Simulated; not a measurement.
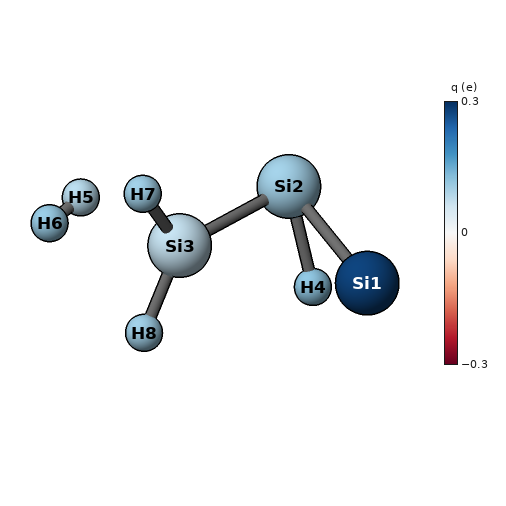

Atoms are coloured by their Mulliken charges. State: charge +1, singlet. The computed structure is the end point of a PBE0-D4/def2-TZVP optimisation. No frequency run is at hand to confirm it as a minimum. Level of theory: RKS PBE0-D4/def2-TZVP.

Which atom carries the highest charge (most positive or least negative)?

Si1 (0.28 e).

And the lowest?

Si3 (0.07 e).

Give the Mulliken charges atom by atom.

| atom | value (e) |
| --- | --- |
| Si1 | 0.28 |
| Si2 | 0.11 |
| Si3 | 0.07 |
| H4 | 0.12 |
| H5 | 0.09 |
| H6 | 0.12 |
| H7 | 0.11 |
| H8 | 0.11 |

Mulliken values depend strongly on the basis set and can even reverse the polarity of a bond.

The PBE0-D4/def2-TZVP run behind this (8 atoms in its input) took 43 s on 2 threads of Arm Neoverse V1. The host was shared, so the time is rough. The program was a development build.
